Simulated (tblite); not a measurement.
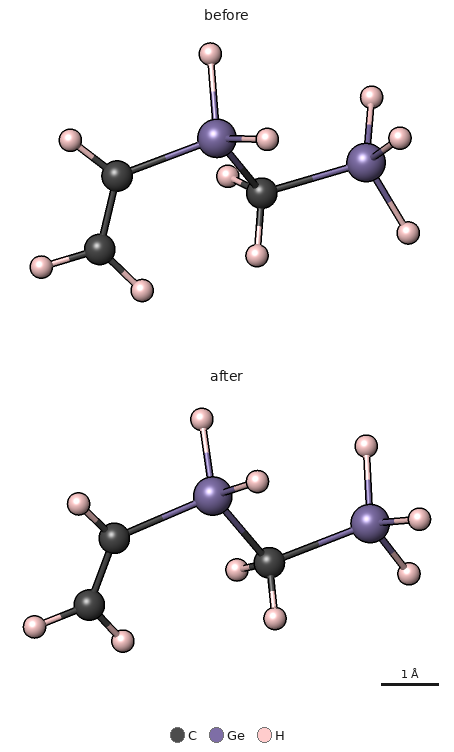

The structure of C3H10Ge2 before (top) and after (bottom) a relaxation, at one scale.

A ball-and-stick model, seen at a tilt.

Theory: GFN2-xTB geometry optimisation, gas phase in tblite. 

**What changed between the two?**

An H atom moves most after the best rigid fit: 0.61 Å. By element the largest moves are H 0.61 Å, C 0.23 Å, Ge 0.15 Å. Near-neighbour distances that change, for instance: Ge–H 1.559 → 1.494 Å, Ge–H 1.567 → 1.506 Å, C–Ge 1.904 → 1.954 Å, C–Ge 1.923 → 1.971 Å. Bond angles that change, for instance: Ge–C–H 122.7° → 116.6°, C–Ge–H 115.1° → 109.3°, Ge–C–H 114.3° → 109.3°. Among other motions, groups turn about C–Ge by about 40°, C–Ge by about 30°. After 107 geometry steps the energy has fallen by 0.341 eV. Cost: 0.59 s on 1 thread of Intel(R) Xeon(R) Platinum 8488C (shared host).
